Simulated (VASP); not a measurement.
# CaO (Lime): convergence with the plane-wave cutoff and smearing, part 2 of 3

How sensitive are energy, pressure and forces of CaO (Lime) to the plane-wave cutoff and smearing? The atoms are off their equilibrium sites, so that forces can be compared too. The series runs use LDA. The atoms of the start are displaced at random from the sites of a Fm-3m cell.

VASP 6.6.1; LDA; plane waves and PAW (Ca_sv, O).

So far. Step 6 (Plane-wave cutoff: ENCUT = 460): Against the run before the energy moves by +3.08 meV an atom and the pressure by +3.22 GPa, after 13 cycles in 41 s.

## (7) Plane-wave cutoff: ENCUT = 520

Contents of INCAR:

```
SYSTEM = CaO
PREC = Accurate
ENCUT = 520
EDIFF = 1E-06
NELM = 100
ISMEAR = -1
SIGMA = 0.05
LREAL = .FALSE.
ALGO = Normal
GGA = CA
NBANDS = 14
LORBIT = 11
LWAVE = .FALSE.
LCHARG = .FALSE.
KPAR = 2
ISIF = 2
```

Contents of POSCAR:

```
CaO
1.0
    0.0000000000      2.4065000000      2.4065000000
    2.4065000000      0.0000000000      2.4065000000
    2.4065000000      2.4065000000      0.0000000000
Ca O
1 1
Direct
   -0.0030480000     -0.0086820000      0.0132500000
    0.4938910000      0.5038290000      0.5120960000
```

Contents of KPOINTS:

```
Automatic mesh
0
Gamma
8 8 8
0 0 0
```

Potentials, in the order of the species: Ca_sv and O (PBE family, release 64).

Started as:

```sh
> mpirun -np 2 vasp_std
```

What it wrote:

```text
[... set-up lines as in an earlier step ...]
 entering main loop
       N       E                     dE             d eps       ncg     rms          rms(c)
DAV:   1     0.122823245071E+03    0.12282E+03   -0.84270E+03  7280   0.117E+03
DAV:   2    -0.102104171710E+02   -0.13303E+03   -0.12437E+03  9062   0.302E+02
DAV:   3    -0.156585222673E+02   -0.54481E+01   -0.54096E+01  8232   0.634E+01
DAV:   4    -0.158361178176E+02   -0.17760E+00   -0.17745E+00 11028   0.984E+00
[...]
DAV:  11    -0.142733374373E+02    0.89737E-04   -0.96968E-05  8536   0.151E-01    0.121E-02
DAV:  12    -0.142733362083E+02    0.12290E-05   -0.16411E-05 10230   0.504E-02    0.672E-03
DAV:  13    -0.142733358941E+02    0.31420E-06   -0.11884E-06  5682   0.131E-02
   1 F= -.14273336E+02 E0= -.14273336E+02  d E =-.221214E-10
```

Run time: 62 s. Hardware: 2 MPI ranks of AMD EPYC 7R43, shared host; peak memory 0.39 GiB; 2 min of CPU time.

From OUTCAR (step 7):

```text
  Total       -1.1490843     -1.1655540     -1.1549561      0.0008157      0.0006849     -0.0018600
  in kB      -66.0503143    -66.9970059    -66.3878273      0.0468844      0.0393665     -0.1069126
  external PRESSURE =     -66.4783825 kB  Pullay stress =       0.0000000 kB

 POSITION                                       TOTAL-FORCE (eV/Angst)
 -----------------------------------------------------------------------------------
      2.41749      2.43105      4.78477         0.071626     -0.026427      0.059458
      2.44482      2.42091      2.40101        -0.071626      0.026427     -0.059458
 -----------------------------------------------------------------------------------
    total drift:                               -0.000097      0.000118     -0.000105

  FREE ENERGIE OF THE ION-ELECTRON SYSTEM (eV)
  ---------------------------------------------------
  free  energy   TOTEN  =       -14.2733358941 eV

  energy  without entropy=      -14.2733358941  energy(sigma->0) =      -14.27333589

[... 1 part as in an earlier step ...]

[... 2 further parts left out ...]
[key lines of the parts left out:]
E-fermi :   2.9456
```

Against the run before the energy moves by +0.25 meV an atom and the pressure by +0.73 GPa, after 13 cycles in 62 s.

## (8) Plane-wave cutoff: ENCUT = 640

Edit INCAR of step 7 so:

```diff
@@ -2,3 +2,3 @@
 PREC = Accurate
-ENCUT = 520
+ENCUT = 640
 EDIFF = 1E-06
```

POSCAR is that of step 7.

KPOINTS is that of step 7.

Started as:

```sh
> mpirun -np 2 vasp_std
```

What it wrote:

```text
[... set-up lines as in an earlier step ...]
 entering main loop
       N       E                     dE             d eps       ncg     rms          rms(c)
DAV:   1     0.136998792199E+03    0.13700E+03   -0.95342E+03  7280   0.137E+03
DAV:   2    -0.926252274059E+01   -0.14626E+03   -0.13676E+03  8822   0.328E+02
DAV:   3    -0.156124581700E+02   -0.63499E+01   -0.62984E+01  8402   0.703E+01
DAV:   4    -0.158360829046E+02   -0.22362E+00   -0.22337E+00 10762   0.111E+01
[...]
DAV:  11    -0.142747323114E+02    0.90047E-04   -0.97290E-05  8582   0.151E-01    0.121E-02
DAV:  12    -0.142747310640E+02    0.12474E-05   -0.16552E-05 10074   0.510E-02    0.682E-03
DAV:  13    -0.142747307443E+02    0.31970E-06   -0.12815E-06  5928   0.136E-02
   1 F= -.14274731E+02 E0= -.14274731E+02  d E =-.221355E-10
```

Run time: 62 s. Hardware: 2 MPI ranks; peak memory 0.43 GiB; 2 min of CPU time.

Parts of OUTCAR (step 8):

```text
  Total       -1.1646303     -1.1811140     -1.1705037      0.0008078      0.0006795     -0.0018458
  in kB      -66.9439108    -67.8914078    -67.2815188      0.0464338      0.0390600     -0.1060963
  external PRESSURE =     -67.3722791 kB  Pullay stress =       0.0000000 kB

 POSITION                                       TOTAL-FORCE (eV/Angst)
 -----------------------------------------------------------------------------------
      2.41749      2.43105      4.78477         0.071273     -0.026293      0.059163
      2.44482      2.42091      2.40101        -0.071273      0.026293     -0.059163
 -----------------------------------------------------------------------------------
    total drift:                               -0.000092      0.000117     -0.000102

  FREE ENERGIE OF THE ION-ELECTRON SYSTEM (eV)
  ---------------------------------------------------
  free  energy   TOTEN  =       -14.2747307443 eV

  energy  without entropy=      -14.2747307443  energy(sigma->0) =      -14.27473074

[... 1 part as in an earlier step ...]

[... 2 further parts left out ...]
[key lines of the parts left out:]
E-fermi :   2.9441
```

Against the run before the energy moves by -0.70 meV an atom and the pressure by -0.09 GPa, after 13 cycles in 62 s.

## (9) Plane-wave cutoff: ENCUT = 800

Edit INCAR of step 8 so:

```diff
@@ -2,3 +2,3 @@
 PREC = Accurate
-ENCUT = 640
+ENCUT = 800
 EDIFF = 1E-06
```

POSCAR is that of step 8.

KPOINTS is that of step 8.

Started as:

```sh
> mpirun -np 2 vasp_std
```

What it wrote:

```text
[... set-up lines as in an earlier step ...]
 entering main loop
       N       E                     dE             d eps       ncg     rms          rms(c)
DAV:   1     0.152842486840E+03    0.15284E+03   -0.10906E+04  7280   0.163E+03
DAV:   2    -0.828479871109E+01   -0.16113E+03   -0.15056E+03  8712   0.356E+02
DAV:   3    -0.155651063694E+02   -0.72803E+01   -0.72163E+01  8568   0.770E+01
DAV:   4    -0.158374493818E+02   -0.27234E+00   -0.27203E+00 10880   0.121E+01
[...]
DAV:  11    -0.142755884312E+02    0.90262E-04   -0.97084E-05  8590   0.151E-01    0.121E-02
DAV:  12    -0.142755871868E+02    0.12444E-05   -0.16483E-05  9950   0.510E-02    0.680E-03
DAV:  13    -0.142755868721E+02    0.31466E-06   -0.13400E-06  5966   0.139E-02
   1 F= -.14275587E+02 E0= -.14275587E+02  d E =-.216767E-10
```

Elapsed: 81 s, on 2 MPI ranks; peak memory 0.55 GiB; 2.7 min of CPU time.

Parts of OUTCAR (step 9):

```text
  Total       -1.1421189     -1.1585472     -1.1479933      0.0008234      0.0006515     -0.0018256
  in kB      -65.6499366    -66.5942463    -65.9876035      0.0473316      0.0374509     -0.1049356
  external PRESSURE =     -66.0772621 kB  Pullay stress =       0.0000000 kB

 POSITION                                       TOTAL-FORCE (eV/Angst)
 -----------------------------------------------------------------------------------
      2.41749      2.43105      4.78477         0.071039     -0.026134      0.058940
      2.44482      2.42091      2.40101        -0.071039      0.026134     -0.058940
 -----------------------------------------------------------------------------------
    total drift:                               -0.000033     -0.000129      0.000021

  FREE ENERGIE OF THE ION-ELECTRON SYSTEM (eV)
  ---------------------------------------------------
  free  energy   TOTEN  =       -14.2755868721 eV

  energy  without entropy=      -14.2755868721  energy(sigma->0) =      -14.27558687

[... 1 part as in an earlier step ...]

[... 2 further parts left out ...]
[key lines of the parts left out:]
E-fermi :   2.9434
```

Against the run before the energy moves by -0.43 meV an atom and the pressure by +0.13 GPa, after 13 cycles in 81 s.

## (10) The plane-wave cutoff series as a table

This step: convergence of LDA results with the cutoff; plane waves and PAW (VASP 6.6.1).

Derived from the runs above.

Differences are taken from the run with ENCUT = 800. Results of the series, by row:

```csv
setting,status,energy less the reference (meV/atom),pressure (GPa),largest force difference (meV/Å),gap (eV),SCF cycles,wall time (s)
ENCUT = 240,converged,-94.15,-76,2.536,3.766,12,18.4
ENCUT = 300,converged,-34.98,-34.61,2.377,3.551,12,23
ENCUT = 360,converged,-5.345,-16.2,5.021,3.47,13,37
ENCUT = 400,converged,-2.201,-10.6,1.098,3.486,13,39
ENCUT = 460,converged,0.8798,-7.379,0.289,3.47,13,41
ENCUT = 520,converged,1.125,-6.648,0.587,3.468,13,62
ENCUT = 640,converged,0.4281,-6.737,0.234,3.469,13,62
ENCUT = 800,converged,0,-6.608,0,3.471,13,81
```

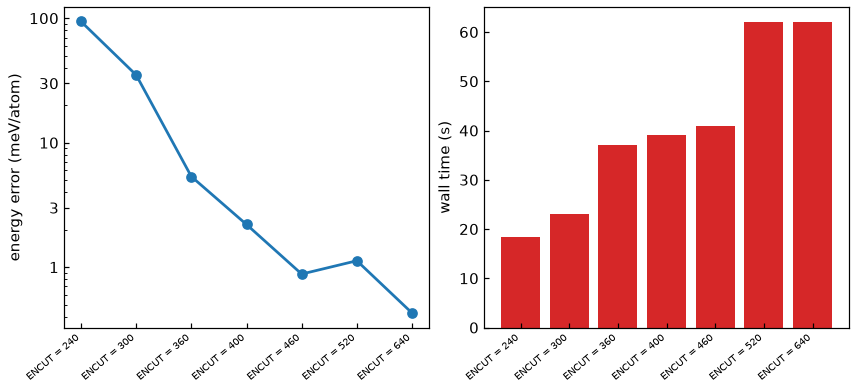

The energy error in size, against the reference run (errors under 0.01 are drawn at 0.01), and the wall time by setting.

## (11) Smearing: ISMEAR = -1, SIGMA = 0.01

This step: LDA; plane waves and PAW (Ca_sv, O) (VASP 6.6.1).

With a gap, smearing should do nothing until its tail reaches across the gap.

Edit INCAR of step 9 so:

```diff
@@ -2,3 +2,3 @@
 PREC = Accurate
-ENCUT = 800
+ENCUT = 520
 EDIFF = 1E-06
@@ -6,3 +6,3 @@
 ISMEAR = -1
-SIGMA = 0.05
+SIGMA = 0.01
 LREAL = .FALSE.
```

POSCAR is that of step 9.

KPOINTS is that of step 9.

Started as:

```sh
> mpirun -np 2 vasp_std
```

What it wrote:

```text
[... set-up lines as in an earlier step ...]
 entering main loop
       N       E                     dE             d eps       ncg     rms          rms(c)
DAV:   1     0.122825630578E+03    0.12283E+03   -0.84270E+03  7280   0.117E+03
DAV:   2    -0.102104171710E+02   -0.13304E+03   -0.12439E+03  9062   0.302E+02
[... 3 cycles as in an earlier step ...]
DAV:   6    -0.144031815031E+02    0.14344E+01   -0.51348E+00  7966   0.226E+01    0.372E+00
[... 2 cycles as in an earlier step ...]
DAV:   9    -0.142732028803E+02    0.33197E-03   -0.70243E-03 10442   0.567E-01    0.114E-01
DAV:  10    -0.142734271743E+02   -0.22429E-03   -0.64648E-04  8564   0.367E-01    0.890E-02
[... 1 cycle as in an earlier step ...]
DAV:  12    -0.142733362082E+02    0.12290E-05   -0.16411E-05 10230   0.504E-02    0.672E-03
DAV:  13    -0.142733358940E+02    0.31420E-06   -0.11884E-06  5682   0.131E-02
   1 F= -.14273336E+02 E0= -.14273336E+02  d E =-.144361E-15
```

It took 51 s on 2 MPI ranks; peak memory 0.37 GiB; 1.7 min of CPU time.

Parts of OUTCAR (step 11):

```text
   ENCUT  =  520.0 eV  38.22 Ry    6.18 a.u.   6.33  6.33  6.33*2*pi/ulx,y,z

   NELECT =      16.0000    total number of electrons

 E-fermi :   2.2250

 k-point     1 :       0.0000    0.0000    0.0000
  band No.  band energies     occupation
    ...
      4     -16.2084      2.00000
      5     -13.2717      2.00000
      6       1.9159      2.00000
      7       1.9163      2.00000
      8       1.9164      2.00000
      9       6.4579      0.00000
     10       8.0134      0.00000
     11       8.0175      0.00000
     12       8.0213      0.00000
     13       9.5658      0.00000
    ...

  Total       -1.1490843     -1.1655540     -1.1549561      0.0008157      0.0006849     -0.0018600
  in kB      -66.0503139    -66.9970054    -66.3878268      0.0468846      0.0393665     -0.1069128
  external PRESSURE =     -66.4783820 kB  Pullay stress =       0.0000000 kB

  FREE ENERGIE OF THE ION-ELECTRON SYSTEM (eV)
  ---------------------------------------------------
  free  energy   TOTEN  =       -14.2733358940 eV

  energy  without entropy=      -14.2733358940  energy(sigma->0) =      -14.27333589

[... 7 parts as in an earlier step ...]

[... 10 further parts left out ...]
```

This step gave:

```
free energy (TOTEN)            : -14.27 eV
Fermi energy                   : 2.225 eV
pressure                       : -6.648 GPa
gap on the k-mesh              : 3.468 eV
least direct gap on the k-mesh : 3.842 eV
```

The series starts at -7.1367 eV an atom and -6.65 GPa, after 13 cycles in 51 s. The entropy term T·S comes to 0.00 meV an atom in size.

## (12) Smearing: ISMEAR = -1, SIGMA = 0.05

Edit INCAR of step 11 so:

```diff
@@ -6,3 +6,3 @@
 ISMEAR = -1
-SIGMA = 0.01
+SIGMA = 0.05
 LREAL = .FALSE.
```

POSCAR is that of step 11.

KPOINTS is that of step 11.

Started as:

```sh
> mpirun -np 2 vasp_std
```

What it wrote:

```text
[... set-up lines as in an earlier step ...]
 entering main loop
       N       E                     dE             d eps       ncg     rms          rms(c)
[... 13 cycles as in an earlier step ...]
   1 F= -.14273336E+02 E0= -.14273336E+02  d E =-.221214E-10
```

Elapsed: 69 s, on 2 MPI ranks; peak memory 0.36 GiB; 2.3 min of CPU time.

From OUTCAR (step 12):

```text
[... 6 parts as in an earlier step ...]

[... 1 further part left out ...]
[key lines of the parts left out:]
E-fermi :   2.9456
```

Against the run before the energy at zero width stays within 0.01 meV an atom and the pressure within 0.01 GPa, after 13 cycles in 69 s. The entropy term T·S comes to 0.00 meV an atom in size.

## (13) Smearing: ISMEAR = -1, SIGMA = 0.1

Edit INCAR of step 12 so:

```diff
@@ -6,3 +6,3 @@
 ISMEAR = -1
-SIGMA = 0.05
+SIGMA = 0.1
 LREAL = .FALSE.
```

POSCAR is that of step 12.

KPOINTS is that of step 12.

Started as:

```sh
> mpirun -np 2 vasp_std
```

What it wrote:

```text
[... set-up lines as in an earlier step ...]
 entering main loop
       N       E                     dE             d eps       ncg     rms          rms(c)
DAV:   1     0.122816882297E+03    0.12282E+03   -0.84270E+03  7280   0.117E+03
DAV:   2    -0.102104171710E+02   -0.13303E+03   -0.12436E+03  9062   0.302E+02
[... 1 cycle as in an earlier step ...]
DAV:   4    -0.158361178177E+02   -0.17760E+00   -0.17745E+00 11028   0.984E+00
DAV:   5    -0.158375760781E+02   -0.14583E-02   -0.14582E-02  8318   0.966E-01    0.810E+00
DAV:   6    -0.144031815046E+02    0.14344E+01   -0.51348E+00  7966   0.226E+01    0.372E+00
DAV:   7    -0.143048945589E+02    0.98287E-01   -0.51523E-01  9500   0.717E+00    0.174E+00
[...]
DAV:  11    -0.142733374375E+02    0.89737E-04   -0.96968E-05  8536   0.151E-01    0.121E-02
DAV:  12    -0.142733362085E+02    0.12290E-05   -0.16411E-05 10230   0.504E-02    0.672E-03
DAV:  13    -0.142733358943E+02    0.31421E-06   -0.11884E-06  5682   0.131E-02
   1 F= -.14273336E+02 E0= -.14273336E+02  d E =-.283498E-08
```

It took 99 s on 2 MPI ranks; peak memory 0.36 GiB.

OUTCAR, selected parts (step 13):

```text
  Total       -1.1490843     -1.1655540     -1.1549561      0.0008157      0.0006849     -0.0018600
  in kB      -66.0503138    -66.9970054    -66.3878276      0.0468843      0.0393662     -0.1069130
  external PRESSURE =     -66.4783823 kB  Pullay stress =       0.0000000 kB

  FREE ENERGIE OF THE ION-ELECTRON SYSTEM (eV)
  ---------------------------------------------------
  free  energy   TOTEN  =       -14.2733358943 eV

  energy  without entropy=      -14.2733358915  energy(sigma->0) =      -14.27333589

[... 3 parts as in an earlier step ...]

[... 1 further part left out ...]
[key lines of the parts left out:]
E-fermi :   3.7097
```

Against the run before the energy at zero width stays within 0.01 meV an atom and the pressure within 0.01 GPa, after 13 cycles in 99 s. The entropy term T·S comes to 0.00 meV an atom in size.

## (14) Smearing: ISMEAR = -1, SIGMA = 0.2

Edit INCAR of step 13 so:

```diff
@@ -6,3 +6,3 @@
 ISMEAR = -1
-SIGMA = 0.1
+SIGMA = 0.2
 LREAL = .FALSE.
```

POSCAR is that of step 13.

KPOINTS is that of step 13.

Started as:

```sh
> mpirun -np 2 vasp_std
```

What it wrote:

```text
[... set-up lines as in an earlier step ...]
 entering main loop
       N       E                     dE             d eps       ncg     rms          rms(c)
DAV:   1     0.122792857416E+03    0.12279E+03   -0.84270E+03  7280   0.117E+03
DAV:   2    -0.102104172064E+02   -0.13300E+03   -0.12435E+03  9062   0.302E+02
DAV:   3    -0.156585222755E+02   -0.54481E+01   -0.54096E+01  8232   0.634E+01
DAV:   4    -0.158361178258E+02   -0.17760E+00   -0.17745E+00 11028   0.984E+00
[...]
DAV:  11    -0.142733421622E+02    0.89792E-04   -0.96998E-05  8536   0.151E-01    0.121E-02
DAV:  12    -0.142733409326E+02    0.12295E-05   -0.16419E-05 10230   0.504E-02    0.672E-03
DAV:  13    -0.142733406187E+02    0.31395E-06   -0.11889E-06  5682   0.131E-02
   1 F= -.14273341E+02 E0= -.14273314E+02  d E =-.538214E-04
```

Wall time 92 s (2 MPI ranks); peak memory 0.36 GiB.

From OUTCAR (step 14):

```text
  Total       -1.1490814     -1.1655507     -1.1549530      0.0008157      0.0006849     -0.0018601
  in kB      -66.0501453    -66.9968160    -66.3876512      0.0468870      0.0393670     -0.1069178
  external PRESSURE =     -66.4782042 kB  Pullay stress =       0.0000000 kB

 POSITION                                       TOTAL-FORCE (eV/Angst)
 -----------------------------------------------------------------------------------
      2.41749      2.43105      4.78477         0.071630     -0.026429      0.059462
      2.44482      2.42091      2.40101        -0.071630      0.026429     -0.059462
 -----------------------------------------------------------------------------------
    total drift:                               -0.000097      0.000118     -0.000105

  FREE ENERGIE OF THE ION-ELECTRON SYSTEM (eV)
  ---------------------------------------------------
  free  energy   TOTEN  =       -14.2733406187 eV

  energy  without entropy=      -14.2732867973  energy(sigma->0) =      -14.27331371

[... 2 parts as in an earlier step ...]

[... 1 further part left out ...]
[key lines of the parts left out:]
E-fermi :   3.8436
```

Against the run before the energy at zero width moves by +0.01 meV an atom while the pressure stays within 0.01 GPa, after 13 cycles in 92 s. The entropy term T·S comes to 0.03 meV an atom in size.

## (15) Smearing: ISMEAR = -1, SIGMA = 0.5

Edit INCAR of step 14 so:

```diff
@@ -6,3 +6,3 @@
 ISMEAR = -1
-SIGMA = 0.2
+SIGMA = 0.5
 LREAL = .FALSE.
```

POSCAR is that of step 14.

KPOINTS is that of step 14.

Started as:

```sh
> mpirun -np 2 vasp_std
```

What it wrote:

```text
[... set-up lines as in an earlier step ...]
 entering main loop
       N       E                     dE             d eps       ncg     rms          rms(c)
DAV:   1     0.122622782575E+03    0.12262E+03   -0.84270E+03  7280   0.117E+03
DAV:   2    -0.102117169568E+02   -0.13283E+03   -0.12432E+03  9062   0.302E+02
DAV:   3    -0.156595178425E+02   -0.54478E+01   -0.54091E+01  8232   0.634E+01
DAV:   4    -0.158371130561E+02   -0.17760E+00   -0.17745E+00 11028   0.984E+00
[...]
DAV:  11    -0.142835827388E+02    0.98166E-04   -0.97136E-05  8396   0.153E-01    0.141E-02
DAV:  12    -0.142835814151E+02    0.13237E-05   -0.18445E-05 10702   0.529E-02    0.700E-03
DAV:  13    -0.142835811103E+02    0.30480E-06   -0.13083E-06  5632   0.130E-02
   1 F= -.14283581E+02 E0= -.14252519E+02  d E =-.621252E-01
```

Run time: 90 s. Hardware: 2 MPI ranks; peak memory 0.36 GiB; 3 min of CPU time.

Parts of OUTCAR (step 15):

```text
  Total       -1.1341562     -1.1505438     -1.1399981      0.0008424      0.0007072     -0.0019198
  in kB      -65.1922330    -66.1342080    -65.5280309      0.0484211      0.0406489     -0.1103505
  external PRESSURE =     -65.6181573 kB  Pullay stress =       0.0000000 kB

 POSITION                                       TOTAL-FORCE (eV/Angst)
 -----------------------------------------------------------------------------------
      2.41749      2.43105      4.78477         0.073959     -0.027297      0.061403
      2.44482      2.42091      2.40101        -0.073959      0.027297     -0.061403
 -----------------------------------------------------------------------------------
    total drift:                               -0.000096      0.000117     -0.000104

  FREE ENERGIE OF THE ION-ELECTRON SYSTEM (eV)
  ---------------------------------------------------
  free  energy   TOTEN  =       -14.2835811103 eV

  energy  without entropy=      -14.2214559012  energy(sigma->0) =      -14.25251851

[... 2 parts as in an earlier step ...]

[... 1 further part left out ...]
[key lines of the parts left out:]
E-fermi :   4.1727
```

Against the run before the energy at zero width moves by +10.40 meV an atom and the pressure by +0.09 GPa, after 13 cycles in 90 s. The entropy term T·S comes to 31.06 meV an atom in size.

[end of part 2 of 3]

[Lines on the potential files, build, host, timing and source positions are cut from VASP's logs without a mark.]

[Logs are printed without paths, hosts, clocks, repeated set-up lines and the standing remarks that a program may print on its own settings, such as how far it seeks lower states.]

[Hosts, paths, dates, database ids (printed as entryN), source tags and the programs' standing remarks are cut or masked in the printed files.]

[A measured line is paired with the nearest computed mode of its activity, which favours agreement.]

[In band tables of VASP the shares of atoms and orbitals are scaled to a sum of 1 inside the atoms' spheres.]
